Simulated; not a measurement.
## Run report: AlGaN2, single-point calculation

AlGaN2 (P4/mmm, 4 atoms in the cell), computed with DFT, PBE, plane waves, PAW, no spin polarisation.

The structure was built on a prototype by a generator; it need not be a known phase. The geometry comes from this level: r2SCAN. It belongs to a series of runs on one base structure; here: basis.ecutwfc = 900.

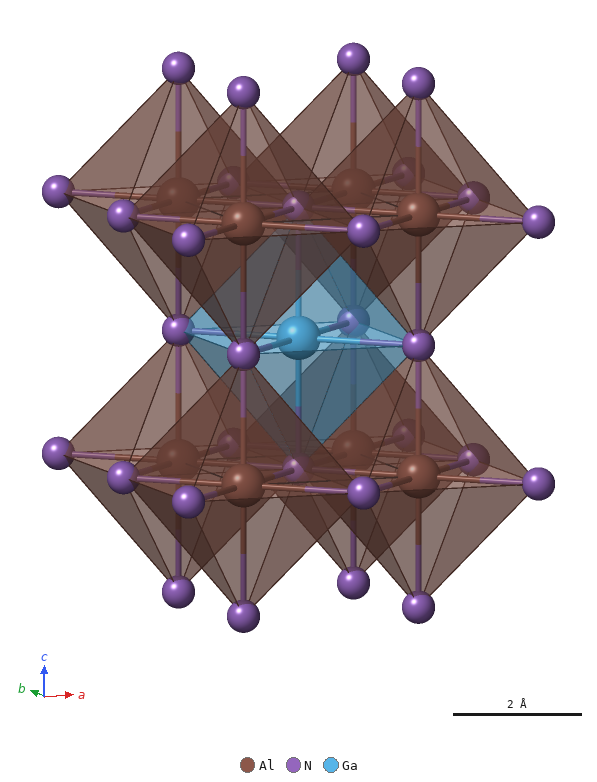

Fig. 1: The input geometry (polyhedral view of the cell of the calculation, seen slightly off an axis; polyhedra are completed across the faces of the cell).

**The input**
```yaml
crystal:
  lattice:
    - [2.9225650159, 0.0, 0.0]
    - [0.0, 2.9225650159, 0.0]
    - [0.0, 0.0, 4.1372293906]
  atoms:
    - { symbol: Al, position: [0.0, 0.0, 0.0] }
    - { symbol: "N", position: [0.0, 0.0, 0.5] }
    - { symbol: Ga, position: [0.5, 0.5, 0.5] }
    - { symbol: "N", position: [0.5, 0.5, 0.0] }
kpoints:
  mp_grid: { grid: [6, 6, 4] }
hamiltonian:
  xc: pbe
scf:
  occupations: { method: fixed }
  n_extra_bands: 5
output:
  forces: true
  stress: true
  eigenvalues: true
basis:
  ecutwfc: 900
```

Run on 4 threads of Arm Neoverse V1, 24 GiB of memory available, shared host.

Launch command:
```bash
dft run input.yaml --threads 4 --pin off --max-ram 3686MiB --backend cpu --events-out ev --progress --plain --runs-dir out
```

**What the program printed**
```
scf.n_extra_bands = 5 over 13 filled bands (N_el = 26.0): the run solves 18 bands
Engine: dft, aarch64-unknown-linux-gnu
Pseudopotentials: kind: paw
Pseudopotential: Al, paw, valence charge 3, recommended cutoff 420 eV (normal), Al.paw
Pseudopotential: N, paw, valence charge 5, recommended cutoff 420 eV (normal), N.paw
Pseudopotential: Ga, paw, valence charge 13, recommended cutoff 420 eV (normal), Ga.paw
Functional definition: PBE
  parameter kappa = 0.804
  parameter beta = 0.06672455060314922
  exchange = pbe_x(kappa = kappa, mu = beta*pi^2/3)
  correlation = pbe_c(beta = beta)
Crystal: 4 atoms, lattice volume = 35.338 Å³
Basis set: ecut = 900 eV, 2173 PW (Γ), exchange–correlation on 60×60×90 points (8 copies of the dense FFT grid, shifted against one another)
Bands: 18, of which v1, the nominal top of the filled ones, is band 13 counted from 1 (12 counted from 0)
Symmetry: 16 space group operations
Space group: P4/mmm (ITA 123), of the structure as read, at distance tolerance 3.3e-5 Å
k-points: 30 of 144
Non-local potential: Al, projectors of the file, l = 0: 2, l = 1: 2, l = 2: 1
Non-local potential: N, projectors of the file, l = 0: 2, l = 1: 2, l = 2: 1
Non-local potential: Ga, projectors of the file, l = 0: 2, l = 1: 2, l = 2: 3, l = 3: 1
PAW form: soft (Blöchl's): semilocal exchange-correlation on the pseudo side does not see the compensation charge
PAW one-centre angular grid: Al, 110 points (default); XC on 64 Gauss nodes
PAW one-centre angular grid: N, 110 points (default); XC on 64 Gauss nodes
PAW one-centre angular grid: Ga, 590 points (default); XC on 64 Gauss nodes
Initial density: superposition of atomic densities (neutral atoms: chi_scale 0, normalization atom), corrected by the library's trained network
Initial wavefunctions: pseudopotential atomic-orbital guess
Functional: x = pbe(κ = 0.804, μ = 0.2195149727645171), c = pbe(β = 0.06672455060314922)
SCF iter   1: F=—  HF=-5090.707276 eV  |F-HF|=—  |Δ(HF+E_count)|=         —  Δρ=2.55e-3  dr2=9.72e-4  ethr=1.77e-3  ⟨swp⟩=4.9  Hψ=2723  notcnv=0  defer=87
preconditioner: auto → none  [insulator: Δε(μ)=1.175 eV  Ē_g=17.245 eV  n_scr=6 (ndim 8)  ℏωp=31.9 eV  f_vac=0.000  ε∞_Penn≈4.4]
SCF iter   2: F=—  HF=-5090.706845 eV  |F-HF|=—  |Δ(HF+E_count)|=   4.31e-4  Δρ=1.49e-3  dr2=3.19e-4  ethr=3.74e-6  ⟨swp⟩=2.6  Hψ=1257  notcnv=0  defer=90
SCF iter   3: F=—  HF=-5090.706981 eV  |F-HF|=—  |Δ(HF+E_count)|=   1.36e-4  Δρ=8.91e-4  dr2=3.04e-4  ethr=1.23e-6  ⟨swp⟩=2.2  Hψ=974  notcnv=0  defer=90
SCF iter   4: F=—  HF=-5090.706926 eV  |F-HF|=—  |Δ(HF+E_count)|=   5.54e-5  Δρ=1.17e-4  dr2=3.33e-6  ethr=1.17e-6  ⟨swp⟩=2.0  Hψ=685  notcnv=0  defer=74
SCF iter   5: F=—  HF=-5090.706928 eV  |F-HF|=—  |Δ(HF+E_count)|=   2.45e-6  Δρ=3.89e-5  dr2=4.30e-7  ethr=1.28e-8  ⟨swp⟩=2.0  Hψ=890  notcnv=0  defer=35
SCF iter   6: F=-5090.706928 eV  HF=-5090.706928 eV  |F-HF|=1.15e-7  |Δ(HF+E_count)|=   8.31e-8  Δρ=1.97e-5  dr2=9.08e-8  ethr=3.85e-10  ⟨swp⟩=11.2  Hψ=4126  notcnv=0
SCF 1 converged in 6 iterations: F = -5090.706928 eV  dr2 = 9.08e-8
  greatest PAW one-centre occupation: 0.997 electrons in one spin orbital (limit 2), on the Ga atom at site 2 (counted from 0), in its partial waves of l = 2
SCF converged after 6 iterations
Free energy (F): -5090.706928 eV
Harris-Foulkes:  -5090.706928 eV  (|F-HF|=1.15e-7)
Internal energy: -5090.706928 eV  (E = F + TS)
E sigma→0 (E₀):  -5090.706928 eV
Fermi energy:    12.347335 eV
--- Per-component energies (eV) ---
  E_band       = 82.072704
  E_kinetic    = 410.961897
  E_local      = -2174.618645  (includes V_loc(G=0)·N_el)
  E_nonlocal   = 532.512203
  E_hartree    = 1012.607301
  E_xc         = -231.796348
  E_vxc        = -244.108661  (∫ρ·V_xc dr)
  E_paw        = -2719.418590  (= ΣΔE_a)
  E_vpaw       = -467.902124  (= ΣTr[D̂ρ^β])
  E_aug_tail   = -0.000000  (compensation charges beyond the density's cutoff)
  E_ewald      = -1920.954746
  E_smearing   = -0.000000  (= −TS)
  E_closure    = 0.000000  (closes the sum)
  Σ components = -5090.706928   (vs F -5090.706928, Δ=0.00e0)
--- Forces (eV/Å), atoms counted from 1 ---
  atom   1  Al    -0.00000000    -0.00000000     0.00000000
  atom   2  N      0.00000000     0.00000000     0.00000000
  atom   3  Ga     0.00000000    -0.00000000     0.00000000
  atom   4  N      0.00000000    -0.00000000     0.00000000
  max |Σ_I F_I| component: 2.69e-29 eV/Å
--- Stress (GPa, compression-positive) ---
        7.380073       0.000000       0.000000
        0.000000       7.380073       0.000000
        0.000000       0.000000       7.210497
  P = ⅓ Tr σ = 7.3235 GPa (73.235 kbar)
--- Band table (eV; the first three rows and the last of 30) ---
  k-point 0: bands = ["-5.1296", "-2.9217", "-1.6592", "-1.3828", "-1.3828", "-1.3687", "0.7761", "5.0536", "9.3903", "9.3903", "12.0575", "12.0575", "12.0634", "14.3845", "16.7025", "18.6711", "25.2653", "25.5353"]
  k-point 1: bands = ["-4.7351", "-2.9980", "-1.6581", "-1.3924", "-1.3924", "-1.3685", "-0.4226", "6.4477", "9.7213", "9.7213", "10.7216", "11.6110", "11.6110", "15.6383", "18.0239", "19.0427", "23.8141", "24.2191"]
  k-point 2: bands = ["-4.0067", "-3.3514", "-1.6570", "-1.4019", "-1.4019", "-1.3995", "-1.3683", "8.3963", "8.8380", "10.4180", "10.4180", "10.8033", "10.8033", "17.8283", "19.0533", "19.6242", "22.2240", "22.2846"]
  k-point 29: bands = ["-3.1883", "-1.5479", "-1.5479", "-1.5367", "-1.2117", "-0.8541", "1.4520", "6.5205", "6.5205", "7.1058", "7.1058", "7.7729", "8.4117", "18.2064", "19.5775", "22.3673", "22.3673", "23.0307"]
```

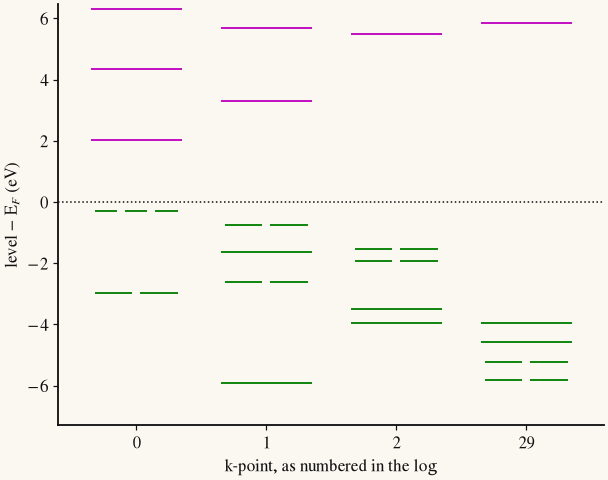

Fig. 2: Kohn–Sham levels near the Fermi level (dotted) at the few k-points that the log prints; levels within 0.02 eV of each other stand side by side. Among these points the highest filled and lowest empty levels are 2.32 eV apart; the gap on the full mesh, 1.18 eV, has an edge at a point that isn't printed.

**Key numbers**

- outcome: converged
- space group (tolerance 0.01 Å): P4/mmm (123)
- electrons treated: 26
- free energy: −5090.7069 eV
- Fermi energy: 12.347 eV
- gap on the k-point mesh: 1.18 eV
- pressure: 7.32 GPa
- largest force (length of the vector): under 0.001 eV/Å
- wall time: 1.1 s (CPU time 3.9 s)
- peak memory: 0.41 GiB

**Remarks**

Settings chosen away from the usual ones: basis.ecutwfc = 900. The cell is under a pressure of 7.3 GPa at this level, so it is not at its equilibrium volume.
